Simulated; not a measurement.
# TlPSe4: one candidate structure

Aim: relax TlPSe4 from this start, HoCdCu4 type (F-43m, No. 216), and see where it ends.

Method: DFT PBE, scalar-relativistic, plane waves, PAW.

## (1) The structure to begin with

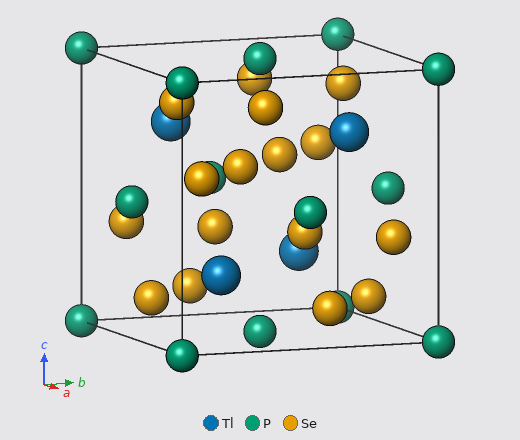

Start, viewed slightly off an axis; thallium blue, phosphorus teal, selenium amber. Atoms on the faces are drawn again on the opposite ones. The cell drawn here is the conventional one.

Coordinates:

```cif
data_structure
_symmetry_space_group_name_H-M 'F-43m'
_symmetry_Int_Tables_number 216
_cell_length_a 8.2587
_cell_length_b 8.2587
_cell_length_c 8.2587
_cell_angle_alpha 90.000
_cell_angle_beta 90.000
_cell_angle_gamma 90.000
_cell_volume 563.29
loop_
_atom_site_label
_atom_site_type_symbol
_atom_site_symmetry_multiplicity
_atom_site_Wyckoff_symbol
_atom_site_fract_x
_atom_site_fract_y
_atom_site_fract_z
_atom_site_occupancy
Tl1 Tl 4 d 0.25000 0.25000 0.75000 1
P1 P 4 a 0.00000 0.00000 0.00000 1
Se1 Se 16 e 0.37423 0.12577 0.12577 1
```

## (2) Probe: one point at the start

Input file input.yaml:

```yaml
crystal:
  lattice:
    - [0.0, 4.1293292962, 4.1293292962]
    - [4.1293292962, 0.0, 4.1293292962]
    - [4.1293292962, 4.1293292962, 0.0]
  atoms:
    - { symbol: Tl, position: [0.25, 0.25, 0.25] }
    - { symbol: P, position: [0.0, 0.0, 0.0] }
    - { symbol: Se, position: [0.62577, 0.12269, 0.62577] }
    - { symbol: Se, position: [0.62577, 0.62577, 0.12269] }
    - { symbol: Se, position: [0.62577, 0.62577, 0.62577] }
    - { symbol: Se, position: [0.12269, 0.62577, 0.62577] }
basis:
  ecutwfc: 420
kpoints:
  mp_grid: { grid: [4, 4, 4] }
hamiltonian:
  xc: pbe
scf:
  occupations: { method: gaussian, width: 0.1 }
  lower_state_search: "off"
output:
  forces: true
  stress: true
  eigenvalues: true
```

Command:

```console
$ dft run input.yaml --threads 1 --pin off --max-ram 2560MiB --backend cpu --events-out ev --progress --plain --runs-dir out
```

What it wrote, cut to the lines that bear on the results:

```text
Warning: RAYON_NUM_THREADS=1 ignored (pool sized by the plan → 1); use --threads N
[...]
Pseudopotentials: kind: paw
Pseudopotential: Tl, paw, valence charge 13, recommended cutoff 420 eV (normal), Tl.paw
Pseudopotential: P, paw, valence charge 5, recommended cutoff 420 eV (normal), P.paw
Pseudopotential: Se, paw, valence charge 16, recommended cutoff 420 eV (normal), Se.paw
Functional definition: PBE
[...]
Crystal: 6 atoms, lattice volume = 140.821 Å³
Basis set: ecut = 420 eV, 2733 PW (Γ), exchange–correlation on 80×80×80 points (8 copies of the dense FFT grid, shifted against one another)
Bands: 50, of which v1, the nominal top of the filled ones, is band 41 counted from 1 (40 counted from 0)
Symmetry: 24 space group operations
Space group: F-43m (ITA 216), of the structure as read, at distance tolerance 5.2e-5 Å
k-points: 8 of 64 (time reversal used)
[...]
SCF iter   1: F=—  HF=-34071.659084 eV  |F-HF|=—  |Δ(HF+E_count)|=         —  Δρ=7.00e-3  dr2=2.62e-1  ethr=1.77e-3  ⟨swp⟩=9.8  Hψ=1654  notcnv=0
[...]
SCF iter   8: F=-34071.635803 eV  HF=-34071.635803 eV  |F-HF|=2.08e-8  |Δ(HF+E_count)|=   9.59e-9  Δρ=3.12e-6  dr2=3.14e-8  ethr=1.22e-10  ⟨swp⟩=10.8  Hψ=1593  notcnv=0
[...]
SCF converged after 8 iterations
Free energy (F): -34071.635803 eV
[...]
E sigma→0 (E₀):  -34071.593373 eV
Entropy (-TS):   -0.084860 eV (-14.143 meV/atom)
Fermi energy:    9.115668 eV
[...]
--- Forces (eV/Å), atoms counted from 1 ---
  atom   1  Tl    -0.00000000    -0.00000000     0.00000000
  atom   2  P     -0.00000000     0.00000000     0.00000000
  atom   3  Se    -0.03194816     0.03194816    -0.03194816
  atom   4  Se    -0.03194816    -0.03194816     0.03194816
  atom   5  Se     0.03194816     0.03194816     0.03194816
  atom   6  Se     0.03194816    -0.03194816    -0.03194816
[...]
--- Stress (GPa, compression-positive) ---
        0.413404      -0.000000       0.000000
        0.000000       0.413404      -0.000000
        0.000000      -0.000000       0.413404
  P = ⅓ Tr σ = 0.4134 GPa (4.134 kbar)
--- Band table (eV; the first three rows and the last of 8) ---
[...]
```

Run time: 4.4 s. Hardware: 1 thread of Arm Neoverse V2, shared host; peak memory 0.35 GiB.

From the probe: pressure 0.4 GPa, largest force 0.06 eV/Å, gap on this mesh none (metal). By this gap the next run takes a mesh of 8×8×8.

## (3) Full relaxation

Edit input.yaml of step 2 so:

```diff
@@ -15,3 +15,3 @@
 kpoints:
-  mp_grid: { grid: [4, 4, 4] }
+  mp_grid: { grid: [8, 8, 8] }
 hamiltonian:
@@ -20,3 +20,2 @@
   occupations: { method: gaussian, width: 0.1 }
-  lower_state_search: "off"
 output:
@@ -25 +24,6 @@
   eigenvalues: true
+relax:
+  adjacent_minimum: "off"
+  f_tol: 0.01
+  max_steps: 80
+  cell: { stress_tol: 0.05 }
```

Command:

```console
$ dft run input.yaml --threads 1 --pin off --max-ram 2560MiB --backend cpu --events-out ev --progress --plain --runs-dir out
```

What it wrote:

```text
Warning: RAYON_NUM_THREADS=1 ignored (pool sized by the plan → 1); use --threads N
Engine: dft, aarch64-unknown-linux-gnu
[... 5 set-up lines as earlier in the session ...]
  parameter kappa = 0.804
  parameter beta = 0.06672455060314922
  exchange = pbe_x(kappa = kappa, mu = beta*pi^2/3)
  correlation = pbe_c(beta = beta)
Crystal: 6 atoms, lattice volume = 140.821 Å³
Basis set: ecut = 420 eV, 2733 PW (Γ), exchange–correlation on 80×80×80 points (8 copies of the dense FFT grid, shifted against one another)
Bands: 50, of which v1, the nominal top of the filled ones, is band 41 counted from 1 (40 counted from 0)
[... 2 set-up lines as earlier in the session ...]
k-points: 29 of 512 (time reversal used)
Non-local potential: Tl, projectors of the file, l = 0: 2, l = 1: 2, l = 2: 2, l = 3: 1
Non-local potential: P, projectors of the file, l = 0: 2, l = 1: 2, l = 2: 2
Non-local potential: Se, projectors of the file, l = 0: 2, l = 1: 2, l = 2: 3, l = 3: 1
PAW form: soft (Blöchl's): semilocal exchange-correlation on the pseudo side does not see the compensation charge
PAW one-centre angular grid: Tl, 590 points (default); XC on 64 Gauss nodes
PAW one-centre angular grid: P, 110 points (default); XC on 64 Gauss nodes
PAW one-centre angular grid: Se, 590 points (default); XC on 64 Gauss nodes
Initial density: superposition of atomic densities (neutral atoms: chi_scale 0, normalization atom), corrected by the library's trained network
Initial wavefunctions: pseudopotential atomic-orbital guess
Functional: x = pbe(κ = 0.804, μ = 0.2195149727645171), c = pbe(β = 0.06672455060314922)
SCF iter   1: F=—  HF=-34072.069927 eV  |F-HF|=—  |Δ(HF+E_count)|=         —  Δρ=4.79e-3  dr2=1.10e-1  ethr=1.77e-3  ⟨swp⟩=10.0  Hψ=6209  notcnv=0
preconditioner: auto → Kerker (q_TF=auto, 2.493 Å⁻¹)  [metal: Δε(μ)=0.017 eV  Ē_g=9.795 eV  σ=0.100 eV  W_gap=0.09  n_scr=26 (ndim 8)  ℏωp=20.3 eV  f_vac=0.000  D(μ)=7.29/eV (n_scr^D=64)]
SCF iter   2: F=—  HF=-34072.061120 eV  |F-HF|=—  |Δ(HF+E_count)|=   8.81e-3  Δρ=2.60e-3  dr2=3.31e-2  ethr=1.34e-4  ⟨swp⟩=1.8  Hψ=1763  notcnv=0  defer=2
SCF iter   3: F=—  HF=-34072.058497 eV  |F-HF|=—  |Δ(HF+E_count)|=   2.62e-3  Δρ=3.64e-4  dr2=5.14e-4  ethr=4.03e-5  ⟨swp⟩=1.9  Hψ=1568  notcnv=0  defer=2
SCF iter   4: F=—  HF=-34072.058507 eV  |F-HF|=—  |Δ(HF+E_count)|=   1.03e-5  Δρ=1.04e-4  dr2=2.88e-5  ethr=6.27e-7  ⟨swp⟩=2.1  Hψ=1749  notcnv=0  defer=2
SCF iter   5: F=—  HF=-34072.058502 eV  |F-HF|=—  |Δ(HF+E_count)|=   4.80e-6  Δρ=4.40e-5  dr2=7.50e-6  ethr=3.51e-8  ⟨swp⟩=2.0  Hψ=2616  notcnv=0  defer=2
SCF iter   6: F=—  HF=-34072.058498 eV  |F-HF|=—  |Δ(HF+E_count)|=   4.12e-6  Δρ=2.63e-5  dr2=2.35e-6  ethr=9.15e-9  ⟨swp⟩=2.0  Hψ=2605  notcnv=0  defer=2
SCF iter   7: F=—  HF=-34072.058498 eV  |F-HF|=—  |Δ(HF+E_count)|=   3.43e-7  Δρ=5.82e-6  dr2=1.03e-7  ethr=2.87e-9  ⟨swp⟩=2.0  Hψ=1775  notcnv=0  defer=2
SCF iter   8: F=-34072.058498 eV  HF=-34072.058498 eV  |F-HF|=7.67e-9  |Δ(HF+E_count)|=   1.93e-8  Δρ=1.90e-6  dr2=1.08e-8  ethr=1.22e-10  ⟨swp⟩=10.2  Hψ=6473  notcnv=0
SCF 1 converged in 8 iterations: F = -34072.058498 eV  dr2 = 1.08e-8
relax step   1: F+E_penalty+E_count = -34072.05849782 eV  Δ(F+E_penalty+E_count) = +0.000e0 eV  max|allowed force component| = 6.733e-2 eV/Å  Δτ_max = 0.0000 Å  P = -0.584 GPa  Ω = 140.821 Å³  (8 SCF iters, dr2 threshold 1.00e-7 eV, accepted)
Crystal: 6 atoms, lattice volume = 139.013 Å³
Initial density: handed on by an earlier stage of this run
Initial wavefunctions: those handed on with the density
iter 1 solved again at ethr=1.22e-5 eV; its pass at ethr=3.10e-3 eV (dr2=9.99e-3 eV) is discarded
SCF iter   1: F=—  HF=-34072.067145 eV  |F-HF|=—  |Δ(HF+E_count)|=         —  Δρ=1.41e-3  dr2=9.67e-3  ethr=1.22e-5  ⟨swp⟩=2.0  Hψ=6426  notcnv=0
preconditioner: auto → Kerker (q_TF=auto, 2.499 Å⁻¹)  [metal: Δε(μ)=0.025 eV  Ē_g=9.859 eV  σ=0.100 eV  W_gap=0.14  n_scr=26 (ndim 8)  ℏωp=20.4 eV  f_vac=0.000  D(μ)=7.45/eV (n_scr^D=64)]
SCF iter   2: F=—  HF=-34072.066422 eV  |F-HF|=—  |Δ(HF+E_count)|=   7.23e-4  Δρ=8.24e-4  dr2=3.53e-3  ethr=1.18e-5  ⟨swp⟩=1.1  Hψ=1452  notcnv=0
SCF iter   3: F=—  HF=-34072.065995 eV  |F-HF|=—  |Δ(HF+E_count)|=   4.28e-4  Δρ=1.23e-4  dr2=5.39e-5  ethr=4.30e-6  ⟨swp⟩=1.3  Hψ=1471  notcnv=0
SCF iter   4: F=—  HF=-34072.065996 eV  |F-HF|=—  |Δ(HF+E_count)|=   1.77e-6  Δρ=4.94e-5  dr2=7.50e-6  ethr=6.57e-8  ⟨swp⟩=2.8  Hψ=2625  notcnv=0
SCF iter   5: F=—  HF=-34072.065994 eV  |F-HF|=—  |Δ(HF+E_count)|=   2.24e-6  Δρ=1.93e-5  dr2=1.11e-6  ethr=9.14e-9  ⟨swp⟩=2.0  Hψ=2622  notcnv=0
SCF iter   6: F=-34072.065994 eV  HF=-34072.065994 eV  |F-HF|=1.15e-7  |Δ(HF+E_count)|=   2.50e-7  Δρ=6.55e-6  dr2=1.33e-7  ethr=7.32e-10  ⟨swp⟩=7.9  Hψ=6438  notcnv=0
SCF 2 converged in 6 iterations: F = -34072.065994 eV  dr2 = 1.33e-7
relax step   2: F+E_penalty+E_count = -34072.06599367 eV  Δ(F+E_penalty+E_count) = -7.496e-3 eV  max|allowed force component| = 3.036e-2 eV/Å  Δτ_max = 0.0126 Å  P = +0.064 GPa  Ω = 139.013 Å³  energy of the carried Pulay correction = +2.126e-4 eV  (6 SCF iters, dr2 threshold 6.00e-7 eV, accepted)
Crystal: 6 atoms, lattice volume = 139.197 Å³
iter 1 solved again at ethr=4.89e-7 eV; its pass at ethr=3.10e-3 eV (dr2=4.01e-4 eV) is discarded
SCF iter   1: F=—  HF=-34072.067259 eV  |F-HF|=—  |Δ(HF+E_count)|=         —  Δρ=4.41e-4  dr2=3.68e-4  ethr=4.89e-7  ⟨swp⟩=3.7  Hψ=6815  notcnv=0
preconditioner: auto → Kerker (q_TF=auto, 2.498 Å⁻¹)  [metal: Δε(μ)=0.013 eV  Ē_g=9.851 eV  σ=0.100 eV  W_gap=0.07  n_scr=26 (ndim 8)  ℏωp=20.4 eV  f_vac=0.000  D(μ)=7.50/eV (n_scr^D=64)]
SCF iter   2: F=—  HF=-34072.067215 eV  |F-HF|=—  |Δ(HF+E_count)|=   4.37e-5  Δρ=2.53e-4  dr2=1.37e-4  ethr=4.49e-7  ⟨swp⟩=1.0  Hψ=1450  notcnv=0
SCF iter   3: F=—  HF=-34072.067206 eV  |F-HF|=—  |Δ(HF+E_count)|=   9.77e-6  Δρ=4.70e-5  dr2=2.82e-6  ethr=1.67e-7  ⟨swp⟩=2.1  Hψ=1854  notcnv=0
SCF iter   4: F=—  HF=-34072.067201 eV  |F-HF|=—  |Δ(HF+E_count)|=   4.25e-6  Δρ=1.20e-5  dr2=4.42e-7  ethr=3.44e-9  ⟨swp⟩=2.1  Hψ=1963  notcnv=0
iter 5 did not close the SCF: its close was put off for the readings that it lacked (scf_convergence_deferred on its scf_iter line)
SCF iter   5: F=-34072.067201 eV  HF=-34072.067201 eV  |F-HF|=2.22e-8  |Δ(HF+E_count)|=   6.93e-9  Δρ=3.59e-6  dr2=3.91e-8  ethr=5.40e-10  ⟨swp⟩=2.0  Hψ=1783  notcnv=0
SCF iter   6: F=-34072.067201 eV  HF=-34072.067201 eV  |F-HF|=6.12e-9  |Δ(HF+E_count)|=   1.79e-9  Δρ=1.07e-6  dr2=3.74e-9  ethr=4.76e-11  ⟨swp⟩=4.8  Hψ=6243  notcnv=0
SCF 3 converged in 6 iterations: F = -34072.067201 eV  dr2 = 3.74e-9
relax step   3: F+E_penalty+E_count = -34072.06720145 eV  Δ(F+E_penalty+E_count) = -1.208e-3 eV  max|allowed force component| = 2.633e-3 eV/Å  Δτ_max = 0.0104 Å  P = +0.033 GPa  Ω = 139.197 Å³  energy of the carried Pulay correction = +1.908e-4 eV  (6 SCF iters, dr2 threshold 5.76e-8 eV, accepted)
Initial wavefunctions: pseudopotential atomic-orbital guess (no wavefunctions were taken with the density)
iter 1 solved again at ethr=1.34e-8 eV; its pass at ethr=3.10e-3 eV (dr2=1.10e-5 eV) is discarded
SCF iter   1: F=—  HF=-34072.067002 eV  |F-HF|=—  |Δ(HF+E_count)|=         —  Δρ=1.15e-5  dr2=3.48e-8  ethr=1.34e-8  ⟨swp⟩=4.8  Hψ=10881  notcnv=0
preconditioner: auto → Kerker (q_TF=auto, 2.498 Å⁻¹)  [metal: Δε(μ)=0.013 eV  Ē_g=9.852 eV  σ=0.100 eV  W_gap=0.07  n_scr=26 (ndim 8)  ℏωp=20.4 eV  f_vac=0.000  D(μ)=7.50/eV (n_scr^D=64)]
SCF iter   2: F=—  HF=-34072.066998 eV  |F-HF|=—  |Δ(HF+E_count)|=   3.86e-6  Δρ=6.16e-6  dr2=1.01e-8  ethr=4.24e-11  ⟨swp⟩=2.2  Hψ=2731  notcnv=0
SCF iter   3: F=—  HF=-34072.066998 eV  |F-HF|=—  |Δ(HF+E_count)|=   1.86e-8  Δρ=2.23e-6  dr2=2.03e-9  ethr=1.24e-11  ⟨swp⟩=2.0  Hψ=1932  notcnv=0
SCF iter   4: F=—  HF=-34072.066998 eV  |F-HF|=—  |Δ(HF+E_count)|=   2.48e-9  Δρ=2.91e-7  dr2=2.17e-10  ethr=2.47e-12  ⟨swp⟩=2.0  Hψ=1991  notcnv=0
iter 5 did not close the SCF: its close was put off for the readings that it lacked (scf_convergence_deferred on its scf_iter line)
SCF iter   5: F=-34072.066998 eV  HF=-34072.066998 eV  |F-HF|=7.28e-12  |Δ(HF+E_count)|=  7.28e-11  Δρ=9.58e-8  dr2=3.30e-11  ethr=1.00e-12  ⟨swp⟩=1.1  Hψ=1466  notcnv=0
iter 6 did not close the SCF: its close was put off for the readings that it lacked (scf_convergence_deferred on its scf_iter line)
SCF iter   6: F=-34072.066998 eV  HF=-34072.066998 eV  |F-HF|=1.46e-11  |Δ(HF+E_count)|=  7.28e-12  Δρ=2.80e-8  dr2=1.87e-12  ethr=1.00e-12  ⟨swp⟩=1.0  Hψ=1450  notcnv=0
iter 7 did not close the SCF: its close was put off for the readings that it lacked (scf_convergence_deferred on its scf_iter line)
SCF iter   7: F=-34072.066998 eV  HF=-34072.066998 eV  |F-HF|=1.46e-11  |Δ(HF+E_count)|=  1.46e-11  Δρ=6.25e-9  dr2=1.19e-13  ethr=1.00e-12  ⟨swp⟩=1.1  Hψ=1453  notcnv=0
iter 8 did not close the SCF: its close was put off for the readings that it lacked (scf_convergence_deferred on its scf_iter line)
SCF iter   8: F=-34072.066998 eV  HF=-34072.066998 eV  |F-HF|=7.28e-12  |Δ(HF+E_count)|=    0.00e0  Δρ=1.50e-9  dr2=6.34e-15  ethr=1.00e-12  ⟨swp⟩=1.0  Hψ=1451  notcnv=0
SCF iter   9: F=-34072.066998 eV  HF=-34072.066998 eV  |F-HF|=1.46e-11  |Δ(HF+E_count)|=    0.00e0  Δρ=5.20e-10  dr2=4.71e-16  ethr=1.00e-12  ⟨swp⟩=4.0  Hψ=3849  notcnv=0
SCF 4 converged in 9 iterations: F = -34072.066998 eV  dr2 = 4.71e-16
relax step   4: F+E_penalty+E_count = -34072.06699806 eV  Δ(F+E_penalty+E_count) = +2.034e-4 eV  max|allowed force component| = 2.631e-3 eV/Å  Δτ_max = 0.0000 Å  P = +0.034 GPa  Ω = 139.197 Å³  stress off target by 3.36e-2 GPa  SCF on the basis re-selected at this cell (its energy is not comparable with the rows above)  (9 SCF iters)
basis re-selected at this cell: Δ(F+E_penalty+E_count) = +2.034e-4 eV, ΔP = +0.000 GPa vs the last step (what re-selecting the basis moved, of the pressure what is left beyond the Pulay correction that the steps carried, after the strain that the cell walked since its last selection, with what the two solves' SCF thresholds leave and, on support functions, any second-order correction that the steps lacked; it is no measure of the basis error at this ecutwfc). This SCF's stress stands 3.36e-2 GPa from its target on what of the cell is left free (relax.cell.stress_tol is 5.00e-2 GPa) and its largest allowed force component is 2.63e-3 eV/Å (relax.f_tol is 1.00e-2 eV/Å): within both
SCF converged after 9 iterations
Free energy (F): -34072.066998 eV
Harris-Foulkes:  -34072.066998 eV  (|F-HF|=1.46e-11)
Internal energy: -34072.029482 eV  (E = F + TS)
E sigma→0 (E₀):  -34072.048240 eV
Entropy (-TS):   -0.037516 eV (-6.253 meV/atom)
Fermi energy:    9.278775 eV
--- Per-component energies (eV) ---
  E_band       = -1479.414308
  E_kinetic    = 863.490700
  E_local      = -10882.381087  (includes V_loc(G=0)·N_el)
  E_nonlocal   = -2024.714455
  E_hartree    = 5280.928068
  E_xc         = -703.306491
  E_vxc        = -587.825297  (∫ρ·V_xc dr)
  E_paw        = -18380.664001  (= ΣΔE_a)
  E_vpaw       = 590.162077  (= ΣTr[D̂ρ^β])
  E_aug_tail   = -0.002381  (compensation charges beyond the density's cutoff)
  E_ewald      = -8225.379834
  E_smearing   = -0.037516  (= −TS)
  E_closure    = -0.000000  (closes the sum)
  Σ components = -34072.066998   (vs F -34072.066998, Δ=0.00e0)
--- Forces (eV/Å), atoms counted from 1 ---
  atom   1  Tl    -0.00000000     0.00000000     0.00000000
  atom   2  P     -0.00000000     0.00000000    -0.00000000
  atom   3  Se    -0.00263060     0.00263060    -0.00263060
  atom   4  Se    -0.00263060    -0.00263060     0.00263060
  atom   5  Se     0.00263060     0.00263060     0.00263060
  atom   6  Se     0.00263060    -0.00263060    -0.00263060
  max |Σ_I F_I| component: 1.14e-16 eV/Å
--- Stress (GPa, compression-positive) ---
        0.033561       0.000000       0.000000
        0.000000       0.033561      -0.000000
        0.000000      -0.000000       0.033561
  P = ⅓ Tr σ = 0.0336 GPa (0.336 kbar)
--- Band table (eV; the first three rows and the last of 29) ---
  k-point 0: bands = ["-39.2868", "-39.2731", "-39.2731", "-39.2731", "-39.2568", "-39.2568", "-39.2531", "-39.2531", "-39.2531", "-39.2395", "-39.2395", "-39.2395", "-39.1800", "-39.1800", "-39.1800", "-39.1784", "-39.1784", "-39.1752", "-39.1752", "-39.1752", "-6.3082", "-2.9188", "-2.9188", "-2.9188", "-1.5862", "-1.5862", "-1.5329", "-1.5329", "-1.5329", "0.1912", "1.8138", "4.1084", "4.1084", "4.1084", "4.8383", "5.8247", "5.8247", "8.1117", "8.1117", "8.1117", "10.4451", "10.4451", "10.4451", "11.2113", "11.2113", "11.2113", "14.0720", "14.0720", "14.0720", "15.9365"]
  k-point 1: bands = ["-39.2864", "-39.2732", "-39.2729", "-39.2729", "-39.2565", "-39.2565", "-39.2534", "-39.2529", "-39.2529", "-39.2400", "-39.2400", "-39.2395", "-39.1800", "-39.1799", "-39.1799", "-39.1784", "-39.1784", "-39.1753", "-39.1753", "-39.1752", "-6.2433", "-3.1136", "-2.9340", "-2.9340", "-1.5862", "-1.5862", "-1.5382", "-1.5228", "-1.5228", "0.1579", "2.0512", "4.0244", "4.1940", "4.1940", "4.9927", "5.7339", "5.7339", "8.3477", "8.3477", "8.4113", "10.1033", "10.1033", "10.4530", "10.6864", "11.1885", "11.1885", "13.5397", "14.0013", "14.0013", "16.2888"]
  k-point 2: bands = ["-39.2853", "-39.2737", "-39.2726", "-39.2726", "-39.2559", "-39.2559", "-39.2540", "-39.2523", "-39.2523", "-39.2415", "-39.2415", "-39.2395", "-39.1800", "-39.1796", "-39.1796", "-39.1784", "-39.1784", "-39.1758", "-39.1758", "-39.1752", "-6.0606", "-3.5714", "-2.9697", "-2.9697", "-1.5812", "-1.5812", "-1.5451", "-1.5040", "-1.5040", "0.0843", "2.5623", "3.8402", "4.3588", "4.3588", "5.6011", "5.7006", "5.7006", "8.6011", "8.7134", "8.7134", "9.3554", "9.3554", "10.0298", "10.4722", "11.2864", "11.2864", "12.5988", "13.8435", "13.8435", "16.6391"]
  k-point 28: bands = ["-39.2809", "-39.2776", "-39.2715", "-39.2714", "-39.2558", "-39.2552", "-39.2521", "-39.2514", "-39.2488", "-39.2455", "-39.2432", "-39.2431", "-39.1796", "-39.1794", "-39.1787", "-39.1782", "-39.1779", "-39.1770", "-39.1762", "-39.1762", "-5.1939", "-4.7968", "-3.1144", "-3.1120", "-1.6078", "-1.5612", "-1.5313", "-1.5275", "-1.5271", "0.0100", "2.8533", "4.3725", "4.3875", "6.0356", "6.4723", "6.6136", "6.7181", "6.9304", "7.5776", "8.4923", "9.0097", "9.5229", "9.8175", "9.8465", "10.1461", "10.1981", "12.5555", "13.7583", "14.0570", "17.0030"]
--- Relaxed structure (3 steps of the walk, 3 accepted, 1 SCFs on fresh bases) ---
  F+E_penalty+E_count = -34072.06699806 eV   max|allowed force component| = 2.631e-3 eV/Å   (the final SCF, on the basis selected at the relaxed cell)
  cell:  # Å, volume = 139.1971 Å³
    - [-5.248233193882457e-33, 4.113391225758004, 4.113391225758004]
    - [4.113391225758004, -1.0955049870725517e-32, 4.113391225758004]
    - [4.113391225758004, 4.113391225758004, -8.560225015264592e-33]
  atoms:
    - { symbol: Tl, position: [0.25, 0.25, 0.25] }
    - { symbol: P, position: [-2.2755314856712114e-19, -8.752044175658678e-20, 1.9254497186448707e-19] }
    - { symbol: Se, position: [0.6273772113276265, 0.11786836601712092, 0.6273772113276266] }
    - { symbol: Se, position: [0.6273772113276265, 0.6273772113276265, 0.11786836601712092] }
    - { symbol: Se, position: [0.6273772113276265, 0.6273772113276265, 0.6273772113276265] }
    - { symbol: Se, position: [0.11786836601712092, 0.6273772113276265, 0.6273772113276266] }
```

Wall time 70 s (1 thread of Arm Neoverse V2, shared host); peak memory 0.45 GiB.

The steps of the relaxation:

| step | energy from step 1 (eV/cell) | largest force component (eV/Å) | pressure (GPa) | volume (Å³) |
| --- | --- | --- | --- | --- |
| 1 | 0.0000 | 0.0673 | -0.58 | 140.82 |
| 2 | -0.0075 | 0.0304 | 0.06 | 139.01 |
| 3 | -0.0087 | 0.0026 | 0.03 | 139.20 |
| 4 | -0.0085 | 0.0026 | 0.03 | 139.20 |

Step 1 is the start. Step 4 repeats the geometry before it on a plane-wave basis chosen anew for that cell, so its energy need not be comparable with the rows above.

Lengths and angles in the start's conventional setting:

|  | before | after | change |
| --- | --- | --- | --- |
| a (Å) | 8.259 | 8.227 | -0.4 % |
| b (Å) | 8.259 | 8.227 | -0.4 % |
| c (Å) | 8.259 | 8.227 | -0.4 % |
| volume (Å³/atom) | 23.47 | 23.20 | -1.2 % |
| shortest distance (Å) | 2.902 | 2.853 | -1.7 % |
| space group (0.01 Å) | F-43m | F-43m | same |

Forces and stress were held to the start's 24 operations: a distortion of lower symmetry was not tested.

(Part 1 of 2 ends here.)
